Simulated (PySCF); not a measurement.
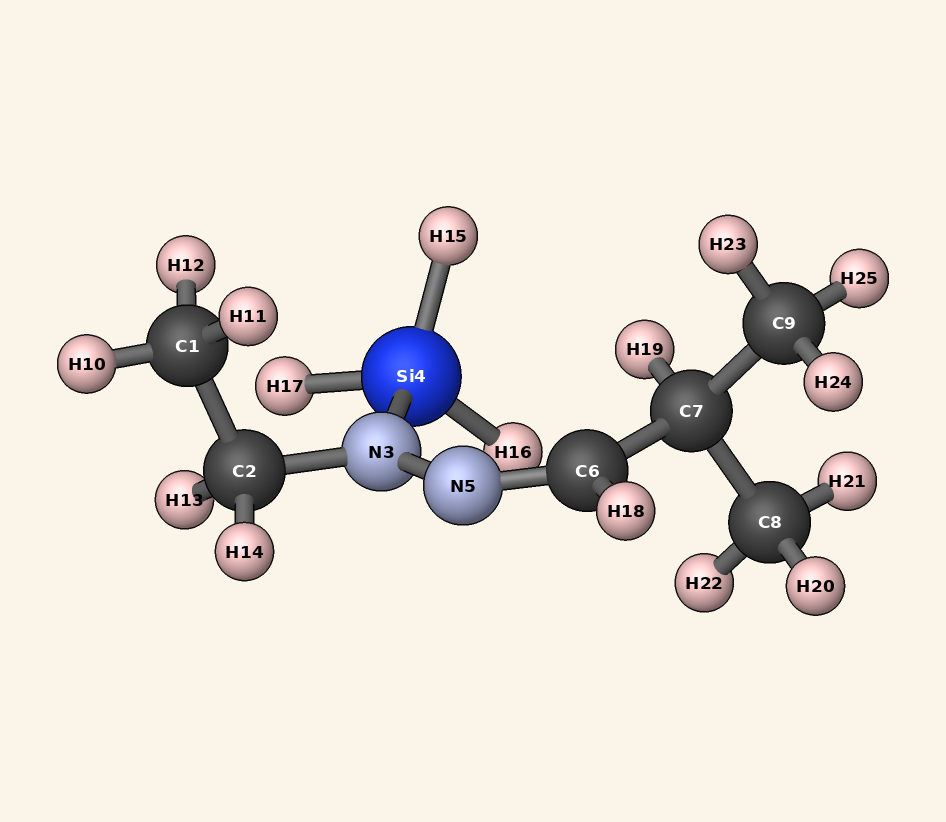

The computed structure is the end point of a GFN2-xTB optimisation. No frequency run is at hand to confirm it as a minimum. Method: GIAO PBE0/pcSseg-1 NMR shielding, non-relativistic, gas phase (PySCF 2.14.0). Principal shieldings σ11 ≤ σ22 ≤ σ33, span Ω = σ33 − σ11, skew κ = 3(σiso − σ22)/Ω.

**Which C atom has the most anisotropic shielding?**

C6, with a span of 163 ppm.

Give the shielding tensors of the C atoms.

```
atom    σ11    σ22    σ33   σiso      Ω      κ
  C1  152.5  167.8  185.9  168.7   33.4   0.09
  C2   93.3  113.0  170.2  125.5   76.8   0.49
  C6  −56.8   78.5  106.0   42.6  162.8  −0.66
  C7  142.0  161.2  162.3  155.1   20.3  −0.89
  C8  146.8  156.6  184.8  162.7   38.1   0.48
  C9  150.4  154.7  185.8  163.6   35.4   0.76
```

Shieldings and span in ppm.

The geometry is semi-empirical. Around Si such bond lengths and angles can be off by a tenth of an ångström or more and by several degrees, and values that hang on the shape move with them.

Run time: the PBE0/pcSseg-1 NMR shielding run behind this (25 atoms in its input) took 66 s on one thread of Arm Neoverse V1, with a peak memory of 1.1 GiB. The host was shared with other jobs.
